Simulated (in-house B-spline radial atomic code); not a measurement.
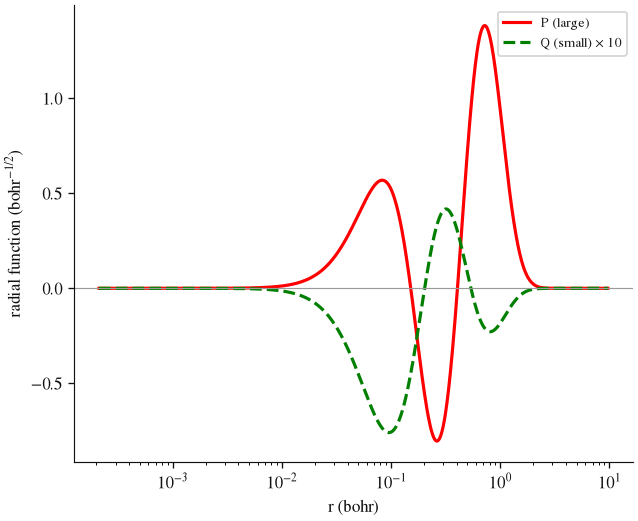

System: Am²⁰⁺ (Z = 95, 75 electrons), configuration [Xe] 4f14 5d6 8p1 (open shells shared over both j by 2j + 1). All numbers are computed, not measured: Dirac-Hartree-Fock, average of configuration, Fermi nucleus, basis-set limit (an in-house B-spline radial code).

The plot shows the large and small radial components of the 5d5/2 spinor.

### Describe it and give its main numbers.

The spinor has κ = −3: the large component has l = 2 and 2 radial nodes (r = 0.151 and 0.406 bohr), the small one has l = 3. The small component carries 0.10 % of the norm; ⟨r⟩ = 0.753 bohr and the eigenvalue is −530.5 eV.

The calculation behind this took 1.9 s of wall time on one thread (processor not recorded).
